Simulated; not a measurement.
# Match the bands to the compounds

PtS₂, PtSe₂ and PtTe₂ in single layers of one structure, each calculated with the PBE functional. They differ in one element alone, S, Se and Te, which stand in one column of the periodic table. Each panel has its zero at its own valence-band top.

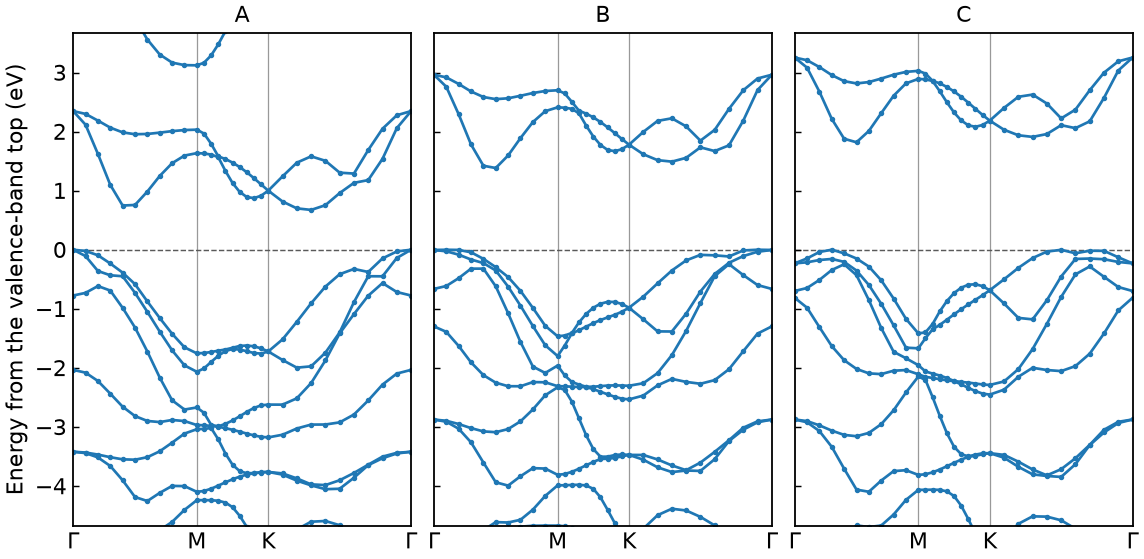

**Which panel shows which compound? The gap falls down the column in these runs.**

A is PtTe₂, B is PtSe₂ and C is PtS₂.

| compound | a (Å) | gap on the path (eV) | kind | valence top | conduction bottom |
| --- | --- | --- | --- | --- | --- |
| PtS₂ | 3.54 | 1.82 | indirect | between Γ and M (about 30 % of the way from Γ) | between Γ and M (about 50 % of the way from Γ) |
| PtSe₂ | 3.71 | 1.38 | indirect | between Γ and K (about 10 % of the way from Γ) | between M and Γ (about 50 % of the way from M) |
| PtTe₂ | 3.98 | 0.67 | indirect | Γ | between K and Γ (about 30 % of the way from K) |

All three gaps are indirect on this path. Spin–orbit coupling is left out, which matters most for the heaviest of them.

What the underlying runs cost (SCF and bands, PBE, 3 atoms, k-mesh 6×6×1, cutoff 420 eV), on shared hosts:

| formula | hardware | wall time |
| --- | --- | --- |
| PtS2 | 8 threads of Arm Neoverse V2 | 1.3 s |
| PtSe2 | 4 threads of Arm Neoverse V2 | 2.9 s |
| Te2Pt | 4 threads of Arm Neoverse N1 | 6.3 s |
